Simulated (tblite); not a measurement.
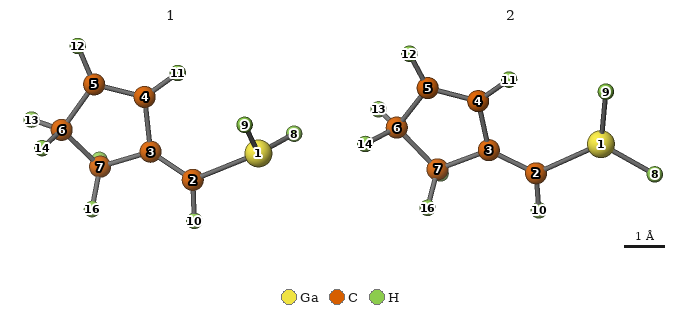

Two geometries of C₆H₉Ga, drawn at one scale. One is the start of a relaxation, the other its converged end. Style: ball-and-stick. Shown at a tilt.

These are results of GFN2-xTB geometry optimisation, gas phase (tblite 0.8.0), not measurements. 

**Which geometry has the lower energy?**

Structure 2 is the relaxed one. The energy falls by 89.5 kJ/mol in 124 geometry steps. The atom that moves furthest after the best rigid fit is an H atom (1.36 Å). Largest moves by element: H 1.36 Å, Ga 0.43 Å, C 0.34 Å. Among the contacts that change: Ga–H 1.423 → 1.580 Å, C–Ga 2.031 → 1.989 Å, C–C 1.304 → 1.343 Å, C–H 1.119 → 1.091 Å. Bond angles that change, for instance: C–Ga–H 103.3° → 120.0°, C–Ga–H 110.1° → 126.8°, H–Ga–H 126.9° → 113.2°. Among other motions, torsion angles change about C–C by about 25°, C–C by about 25°. The run took 0.81 s on 1 thread of Arm Neoverse V1, with other jobs on the host.
